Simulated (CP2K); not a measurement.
# NEXAFS of formylcyclopropane from linear-response TDDFT

Wanted: line positions and strengths at the C K edge of formylcyclopropane.

Method: linear-response TDDFT with core-valence separation, all-electron GAPW, in CP2K 2026.2.

## 1. Set-up

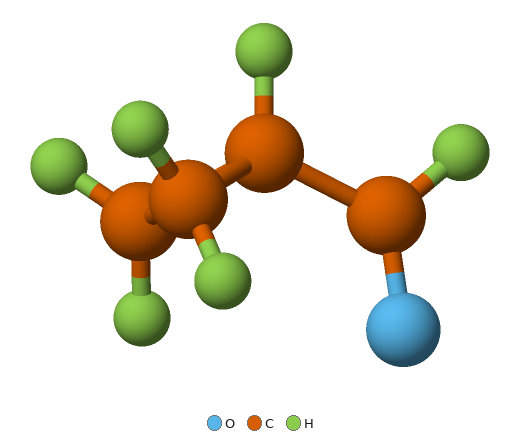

The starting structure, seen tilted (oxygen blue, carbon orange, hydrogen green).

Bond lengths: O1–C2 1.225 Å, C2–C3 1.485 Å, C3–C4 1.509 Å, C3–C5 1.509 Å, C4–C5 1.502 Å, C2–H6 1.102 Å, C3–H7 1.086 Å, C4–H8 1.084 Å, C4–H9 1.085 Å, C5–H10 1.083 Å, C5–H11 1.085 Å. Angles: O1–C2–C3 122.2°, O1–C2–H6 121.7°, C3–C2–H6 116.1°, C2–C3–C4 120.4°, C2–C3–C5 120.4°, C2–C3–H7 113.5°, C4–C3–C5 59.7°, C4–C3–H7 116.3°, C5–C3–H7 116.3°, C3–C4–C5 60.1°, C3–C4–H8 118.1°, C3–C4–H9 118.5°, C5–C4–H8 118.0°, C5–C4–H9 117.6°.

## 2. Geometry

The start structure is a rough guess, built from the bonding pattern.

Input file run.inp:

```
&GLOBAL
  PROJECT mol
  RUN_TYPE GEO_OPT
  PRINT_LEVEL LOW
  PREFERRED_DIAG_LIBRARY SCALAPACK
&END GLOBAL
&MOTION
  &GEO_OPT
    OPTIMIZER BFGS
    MAX_ITER 60
    MAX_FORCE 6.0E-4
    MAX_DR 6.0E-3
    RMS_DR 3.0E-3
  &END GEO_OPT
&END MOTION
&FORCE_EVAL
  &DFT
    BASIS_SET_FILE_NAME BASIS_MOLOPT_UZH
    POTENTIAL_FILE_NAME POTENTIAL_UZH
    CHARGE 0
    &MGRID
      CUTOFF 320
      REL_CUTOFF 40
    &END MGRID
    &SCF
      EPS_SCF 1.0E-6
      MAX_SCF 60
    &END SCF
    &XC
      &XC_FUNCTIONAL PBE
      &END XC_FUNCTIONAL
    &END XC
  &END DFT
  &SUBSYS
    &CELL
      ABC 11 11 11
      PERIODIC XYZ
    &END CELL
    &TOPOLOGY
      &CENTER_COORDINATES
      &END CENTER_COORDINATES
    &END TOPOLOGY
    &COORD
      O     2.034000   -0.726400   -0.407000
      C     1.577000    0.251600    0.172000
      C     0.116100    0.489100    0.294200
      C    -0.835500   -0.670000    0.463100
      C    -0.818000    0.101400   -0.825900
      H     2.231100    1.009100    0.634200
      H    -0.131100    1.397600    0.834600
      H    -1.685200   -0.540400    1.122800
      H    -0.431000   -1.676900    0.452100
      H    -1.655800    0.754100   -1.040400
      H    -0.401800   -0.389200   -1.699800
    &END COORD
    &KIND O
      BASIS_SET TZV2P-MOLOPT-PBE-GTH-q6
      POTENTIAL GTH-PBE-q6
    &END KIND
    &KIND C
      BASIS_SET TZV2P-MOLOPT-PBE-GTH-q4
      POTENTIAL GTH-PBE-q4
    &END KIND
    &KIND H
      BASIS_SET TZV2P-MOLOPT-PBE-GTH-q1
      POTENTIAL GTH-PBE-q1
    &END KIND
  &END SUBSYS
&END FORCE_EVAL
```

Command:

```
OMP_NUM_THREADS=2 cp2k.psmp -i run.inp -o run.out
```

Numbers of over 12 decimals in the logs are rounded to 6 here.

Output:

```text
 [... set-up and first SCF ...]
    15 DIIS/Diag.  0.27E-06    0.8     0.00000035       -42.3008231864 -8.72E-12
  *** SCF run converged in    15 steps ***
  Electronic density on regular grids:        -28.0000000399       -0.0000000399
  Core density on regular grids:               27.9999999981       -0.0000000019
  Total charge density on r-space grids:       -0.0000000417
  Total charge density g-space grids:          -0.0000000417
  Overlap energy of the core charge distribution:               2.46974e-06
[...]
Total charge density on r-space grids:        0.0000000910
  Total charge density g-space grids:           0.0000000910
  Overlap energy of the core charge distribution:               2.16982e-06
  Self energy of the core charge distribution:               -103.306353
  Core Hamiltonian energy:                                     31.480852
  Hartree energy:                                              42.114120
  Exchange-correlation energy:                                -12.591720
  Total energy:                                               -42.303099
 ENERGY| Total FORCE_EVAL ( QS ) energy [hartree]            -42.303099
```

The job ended after 3.4 min (2 threads of Arm Neoverse V1, shared host; peak memory 0.75 GiB).

The optimisation converged. Bond lengths (Å): O1–C2 1.228, C2–C3 1.480, C3–C4 1.532, C3–C5 1.534, C4–C5 1.488, C–H 1.088 to 1.118.

## 3. C K edge, PBEh(45%), aug-cc-pVDZ

One atom of each bonding pattern is excited: C2 (bonded to C, O and H), C3 (bonded to 3 C and H) and C4 (bonded to 2 C and 2 H), counted 2 times.

Input file run.inp:

```
&GLOBAL
  PROJECT mol
  RUN_TYPE ENERGY
  PRINT_LEVEL LOW
  PREFERRED_DIAG_LIBRARY SCALAPACK
&END GLOBAL
&FORCE_EVAL
  &DFT
    BASIS_SET_FILE_NAME EMSL_BASIS_SETS
    POTENTIAL_FILE_NAME POTENTIAL
    AUTO_BASIS RI_XAS MEDIUM
    CHARGE 0
    &MGRID
      CUTOFF 300
      REL_CUTOFF 50
      NGRIDS 5
    &END MGRID
    &QS
      METHOD GAPW
    &END QS
    &POISSON
      PERIODIC NONE
      PSOLVER WAVELET
    &END POISSON
    &SCF
      SCF_GUESS ATOMIC
      EPS_SCF 1.0E-07
      MAX_SCF 60
    &END SCF
    &XC
      &XC_FUNCTIONAL
        &HYB_GGA_XC_PBEH
          _BETA 0.45
        &END HYB_GGA_XC_PBEH
      &END XC_FUNCTIONAL
      &HF
        FRACTION 0.45
        &MEMORY
          MAX_MEMORY 4800
        &END MEMORY
      &END HF
    &END XC
    &XAS_TDP
      &DONOR_STATES
        DEFINE_EXCITED BY_INDEX
        ATOM_LIST 2 3 4
        STATE_TYPES 1s 1s 1s
        N_SEARCH 5
        LOCALIZE
      &END DONOR_STATES
      TAMM_DANCOFF T
      N_EXCITED 30
      GRID C 150 200
      &KERNEL
        RI_REGION 3
        &XC_FUNCTIONAL
          &HYB_GGA_XC_PBEH
            _BETA 0.45
          &END HYB_GGA_XC_PBEH
        &END XC_FUNCTIONAL
        &EXACT_EXCHANGE
          FRACTION 0.45
        &END EXACT_EXCHANGE
      &END KERNEL
    &END XAS_TDP
    &LOCALIZE
    &END LOCALIZE
  &END DFT
  &SUBSYS
    &CELL
      ABC 12 12 12
      PERIODIC NONE
    &END CELL
    &TOPOLOGY
      &CENTER_COORDINATES
      &END CENTER_COORDINATES
    &END TOPOLOGY
    &COORD
      O     2.009371   -0.769677   -0.382265
      C     1.546186    0.225403    0.168263
      C     0.101757    0.514961    0.309217
      C    -0.853303   -0.674739    0.445296
      C    -0.831007    0.088487   -0.831461
      H     2.231139    0.989937    0.610023
      H    -0.149908    1.429196    0.845171
      H    -1.694473   -0.546466    1.124015
      H    -0.369170   -1.649843    0.455945
      H    -1.654925    0.762779   -1.058490
      H    -0.335668   -0.370040   -1.685714
    &END COORD
    &KIND O
      BASIS_SET aug-cc-pVDZ
      POTENTIAL ALL
    &END KIND
    &KIND C
      BASIS_SET aug-cc-pVDZ
      POTENTIAL ALL
    &END KIND
    &KIND H
      BASIS_SET aug-cc-pVDZ
      POTENTIAL ALL
    &END KIND
  &END SUBSYS
&END FORCE_EVAL
```

Output:

```text
[banner, memory and clock lines left out]
 [... set-up lines ...]
 [... banner ...]
 TOTAL NUMBERS AND MAXIMUM NUMBERS
  Total number of            - Atomic kinds:                                   3
                             - Atoms:                                         11
                             - Shell sets:                                    70
                             - Shells:                                        75
                             - Primitive Cartesian functions:                127
                             - Cartesian basis functions:                    179
                             - Spherical basis functions:                    169
  Maximum angular momentum of the orbital basis functions:                     2
 SCF PARAMETERS         Density guess:                                    ATOMIC
                        max_scf:                                              60
                        max_scf_history:                                       0
                        max_diis:                                              4
                        eps_scf:                                        1.00E-07
                        eps_scf_history:                                0.00E+00
                        eps_diis:                                       1.00E-01
                        eps_eigval:                                     1.00E-05
                        level_shift [a.u.]:                             0.000000
                        Mixing method:                           DIRECT_P_MIXING
                        No outer SCF
 Extrapolation method: initial_guess
 Number of electrons:                                                         38
 Number of occupied orbitals:                                                 19
 Number of molecular orbitals:                                                19
 Number of orbital functions:                                                169
 Number of independent orbital functions:                                    169
 SCF WAVEFUNCTION OPTIMIZATION
  Step     Update method      Time    Convergence         Total energy    Change
     1 P_Mix/Diag. 0.40E+00   11.6     0.48871491      -232.3725154831 -2.32E+02
     2 P_Mix/Diag. 0.40E+00    2.5     0.28229897      -231.6261498086  7.46E-01
     3 P_Mix/Diag. 0.40E+00    2.5     0.16966997      -231.3016704396  3.24E-01
     4 P_Mix/Diag. 0.40E+00    2.4     0.10148838      -231.1534975616  1.48E-01
     5 P_Mix/Diag. 0.40E+00    2.4     0.06104740      -231.0818144108  7.17E-02
     6 DIIS/Diag.  0.43E-02    2.4     0.05305619      -231.0451801506  3.66E-02
     7 DIIS/Diag.  0.14E-02    2.4     0.00064028      -230.9996964784  4.55E-02
     8 DIIS/Diag.  0.13E-02    2.5     0.00231300      -230.9996992090 -2.73E-06
     9 DIIS/Diag.  0.11E-02    2.5     0.00090172      -230.9997024553 -3.25E-06
    10 DIIS/Diag.  0.48E-03    2.5     0.00038227      -230.9997032052 -7.50E-07
    11 DIIS/Diag.  0.55E-04    2.5     0.00004545      -230.9997033472 -1.42E-07
    12 DIIS/Diag.  0.21E-04    2.5     0.00001486      -230.9997033530 -5.84E-09
    13 DIIS/Diag.  0.11E-04    2.5     0.00000493      -230.9997033533 -2.90E-10
    14 DIIS/Diag.  0.70E-05    2.5     0.00000339      -230.9997033534 -4.62E-11
    15 DIIS/Diag.  0.42E-06    2.5     0.00000033      -230.9997033534 -1.72E-11
    16 DIIS/Diag.  0.27E-06    2.5     0.00000016      -230.9997033534 -3.69E-13
    17 DIIS/Diag.  0.65E-07    2.5     0.00000004      -230.9997033534  1.42E-13
  *** SCF run converged in    17 steps ***
  Electronic density on regular grids:        -28.6740493388        9.3259506612
  Core density on regular grids:               38.0000000000       -0.0000000000
  Hard and soft densities (Lebedev):         -201.2031101333     -191.8771590599
  Total Rho_soft + Rho1_hard - Rho1_soft      -38.0000004121
  Total charge density (r-space):              -0.0000004121
  Total Rho_soft + Rho0_soft (g-space):        -0.0000004775
  Overlap energy of the core charge distribution:               6.61074e-06
  Self energy of the core charge distribution:               -197.823950
  Core Hamiltonian energy:                                    -32.965352
  Hartree energy:                                              72.154777
  Exchange-correlation energy:                                 -7.690750
  Hartree-Fock Exchange energy:                               -13.971339
  GAPW| Exc from hard and soft atomic rho1:                   -10.582933
  GAPW| local Eh = 1 center integrals:                        -40.120162
  Total energy:                                              -230.999703
  !===========================================================================!
  !                              XAS TDP                                      !
  !    Starting TDDFPT driven X-rays absorption spectroscopy calculations     !
  !===========================================================================!
  # Create and initialize the XAS_TDP environment
 LOCALIZE| The spread relative to a set of orbitals is computed
 LOCALIZE| Orbitals to be localized: Those with index between          1 and        5
 LOCALIZE| Spread defined by the Berry phase operator
 LOCALIZE| Optimal unitary transformation generated by Jacobi algorithm
  XAS_TDP| Reference calculation: Restricted Closed-Shell Kohn-Sham
  XAS_TDP| Tamm-Dancoff Approximation (TDA): On
  XAS_TDP| Transition Dipole Representation: VELOCITY
  XAS_TDP| EPS_PGF_XAS: 1.0E-05 (= EPS_PGF_ORB)
  XAS_TDP| EPS_FILTER: 1.0E-10
  XAS_TDP| Radial Grid(s) Info: Kind,  na,  nr
                                   C, 150, 200
  XAS_TDP| RI Region's Radius:  3.00 Ang
  XAS_TDP| XC Kernel Functional(s) used for the kernel:
 [... set-up lines ...]
  XAS_TDP| Exact Exchange Kernel: Yes
  EXACT_EXCHANGE| Scale: 0.450
  EXACT_EXCHANGE| Potential : Coulomb
  EXACT_EXCHANGE| EPS_SCREENING: 1.0E-08
  XAS_TDP| Overlap matrix occupation:  1.00
  # Localizing core orbitals for better identification
    Spread Functional     sum_in -w_i ln(|z_in|^2)    sum_in w_i(1-|z_in|^2)
                          sum_in w_i(1-|z_in|^2)/n
    Initial Spread (Berry) :                 1.3341143620        1.3230043963
                                             0.2646008793
    Localization by iterative Jacobi rotation
    Localization  for spin   1 converged in      2 iterations
    Spread Functional     sum_in -w_i ln(|z_in|^2)    sum_in w_i(1-|z_in|^2)
                          sum_in w_i(1-|z_in|^2)/n
    Total Spread (Berry) :                   0.4471453548        0.4466134627
                                             0.0893226925
  # Diagonalize localized MOs wrt the KS matrix in the subspace of each excited
    atom for better donor state identification.
  # Assign the relevant subset of the    5  lowest energy MOs to excited atoms
                    Associated    Associated        Distance to   MO spread (Ang^2)
  Spin  MO index    atom index     atom kind    MO center (Ang)   -w_i ln(|z_ij|^2)
     1         2             2             C          9.380E-05           2.755E-02
     1         3             3             C          7.929E-05           2.756E-02
     1         5             4             C          9.411E-05           2.756E-02
  # Integrating the xc kernel on the atomic grids ...
      Excited atom, natoms in RI_REGION:
                 2                    9
                 3                   11
                 4                   10
  # Computing the RI 3-center Coulomb integrals ...
  # Computing the RI 3-center Exchange integrals for batch    1(/   2) of 2 atoms of kind: C
  # Start of calculations for donor state of type 1s for atom   3 of kind C
    The following localized MO(s) have been associated with the donor state(s)
    based on the overlap with the components of a minimal STO basis:
                                             Spin   MO index     overlap(sum)
                                                1          3          0.98955
    The next best overlap for spin 1 is 0.00000 for MO with index    1
    Mulliken population analysis retricted to the associated MO(s) yields:
                                                  Spin  MO index     charge
                                                     1         3      0.989
    Calculations done:
    First singlet XAS excitation energy (eV):                282.812341
  # Start of calculations for donor state of type 1s for atom   4 of kind C
    The following localized MO(s) have been associated with the donor state(s)
    based on the overlap with the components of a minimal STO basis:
                                             Spin   MO index     overlap(sum)
                                                1          5          0.99158
    The next best overlap for spin 1 is 0.00000 for MO with index    1
    Mulliken population analysis retricted to the associated MO(s) yields:
                                                  Spin  MO index     charge
                                                     1         5      0.991
    Calculations done:
    First singlet XAS excitation energy (eV):                283.082612
  # Computing the RI 3-center Exchange integrals for batch    2(/   2) of 1 atoms of kind: C
  # Start of calculations for donor state of type 1s for atom   2 of kind C
    The following localized MO(s) have been associated with the donor state(s)
    based on the overlap with the components of a minimal STO basis:
                                             Spin   MO index     overlap(sum)
                                                1          2          0.99351
    The next best overlap for spin 1 is 0.00000 for MO with index    1
    Mulliken population analysis retricted to the associated MO(s) yields:
                                                  Spin  MO index     charge
                                                     1         2      0.993
    Calculations done:
    First singlet XAS excitation energy (eV):                281.640052
  !===========================================================================!
  !     End of TDDFPT driven X-rays absorption spectroscopy calculations      !
  !===========================================================================!
 ENERGY| Total FORCE_EVAL ( QS ) energy [hartree]           -230.999703
```

Elapsed: 67 s, on 2 threads; peak memory 1.6 GiB; 2 min of CPU time.

169 basis functions. The leading line of an atom is its first one with 35 % of the strongest within 2.5 eV of its lowest line over the strength cut. The first lines with a strength over 0.0015, states within 0.01 eV together:

```
                               atom  energy (eV)  states  strength, one atom
          C2 (bonded to C, O and H)       281.64       1              0.0679
                                          286.43       1              0.0149
                                          287.50       1              0.0015
                                          287.64       1              0.0028
                                          288.68       1              0.0016
                                          288.93       1              0.0023
                                          289.22       1              0.0064
           C3 (bonded to 3 C and H)       284.30       1              0.0141
                                          285.40       1              0.0039
                                          285.58       1              0.0078
                                          285.94       1              0.0373
                                          286.59       1              0.0094
                                          286.77       1              0.0016
                                          287.06       1              0.0065
C4 (bonded to 2 C and 2 H), 2 alike       283.08       1              0.0232
                                          284.37       1              0.0096
                                          284.96       1              0.0083
                                          285.27       1              0.0032
                                          285.56       1              0.0071
                                          286.05       1              0.0023
                                          286.34       1              0.0167
```

On this uncorrected scale the thresholds (GW2X ionisation energy less its shift, from the run below) lie at C2 288.5, C3 286.6 and C4 286.5 eV; lines above them are discretised continuum.

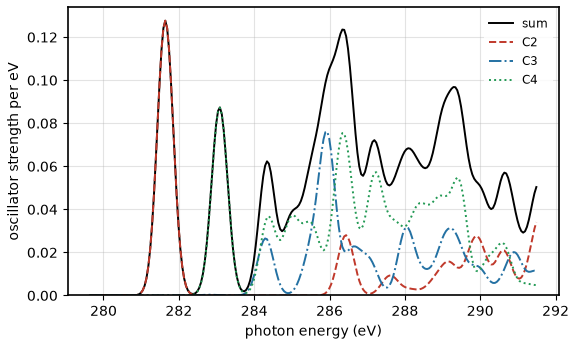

The C K spectrum of all atoms, Gaussian full width 0.5 eV.

(Part 1 of 3 ends here.)

[Banner, clock and machine lines of the logs are left out without a mark of their own.]

[Logs are printed without paths, hosts, clocks, repeated set-up lines and the standing remarks that a program may print on its own settings, such as how far it seeks lower states.]

[Hosts, paths, dates, database ids (printed as entryN), source tags and the programs' standing remarks are cut or masked in the printed files.]
